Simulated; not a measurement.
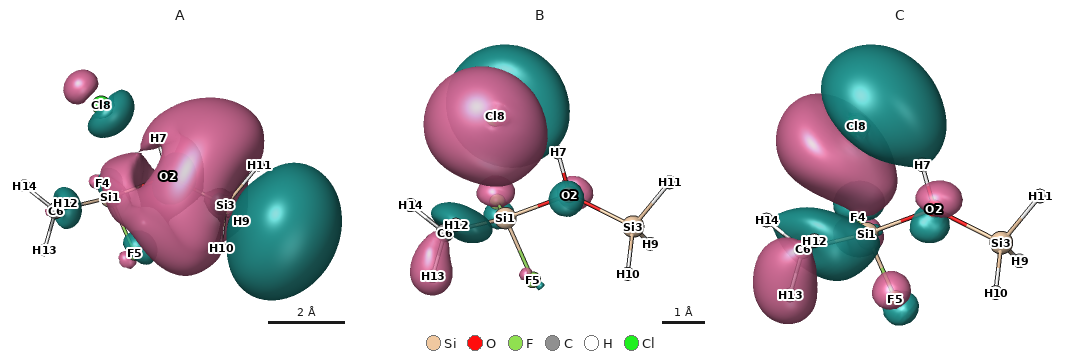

The picture shows: CH7F2OSi2···Cl. Three frontier orbitals at ±0.06 Å⁻³ᐟ² (teal and pink are the two phases), in no order.

A transition-state structure; geometry: PBE0-D4/def2-TZVP.

The calculation used RKS PBE0-D4/def2-TZVPP.

Input

```
crystal:
  periodic: [false, false, false]
  atoms:
    - {symbol: Si, position_ang: [0.043464, 0.853843, 0.343721]}
    - {symbol: O, position_ang: [0.673814, -0.682809, -0.248145]}
    - {symbol: Si, position_ang: [0.754351, -1.328698, -1.829783]}
    - {symbol: F, position_ang: [1.152002, 1.978102, 0.417995]}
    - {symbol: F, position_ang: [-0.537273, 1.161023, -1.144682]}
    - {symbol: C, position_ang: [-1.468275, 0.956277, 1.382700]}
    - {symbol: H, position_ang: [1.130664, -0.997045, 0.652866]}
    - {symbol: Cl, position_ang: [1.217667, -0.294930, 2.255382]}
    - {symbol: H, position_ang: [1.490639, -0.380989, -2.685711]}
    - {symbol: H, position_ang: [-0.626688, -1.564161, -2.290181]}
    - {symbol: H, position_ang: [1.494745, -2.594141, -1.640776]}
    - {symbol: H, position_ang: [-1.872443, -0.045602, 1.543432]}
    - {symbol: H, position_ang: [-2.222926, 1.566429, 0.882517]}
    - {symbol: H, position_ang: [-1.229741, 1.372501, 2.360566]}
basis:
  gaussian: {orbitals: def2-TZVPP}
hamiltonian: {xc: pbe0, dispersion: d4}
output: {orbitals: {seedname: orbitals}}
```

Run with:

```sh
dft run in.yaml --threads 4 --pin off --events-out ev --progress --plain --max-ram 41984MiB --backend cuda --devices 0, --max-vram 37GiB
```

Question: Which picture is the HOMO−1, the HOMO and the LUMO?

Answer: C is the HOMO−1 (−8.44 eV). By Hirshfeld shares it lies mainly on Cl8 (about 80 %) and C6 (about 5 %); largely a lone pair of Cl8. B is the HOMO (−8.13 eV). It lies mainly on Cl8 (about 90 %); largely a lone pair of Cl8. A is the LUMO (−0.84 eV). It lies mainly on Si3 (about 55 %), O2 (about 10 %), H11 (about 5 %), H10 (about 5 %) and H9 (about 5 %).

Question: What is the HOMO–LUMO gap?

Answer: 7.29 eV between the orbital energies.

Cost: the PBE0-D4/def2-TZVPP run behind this (14 atoms in its input) took 1.9 s on one NVIDIA H100 GPU, with 4 threads of AMD EPYC 7R13. The host and GPU were shared, and the program was a development build.
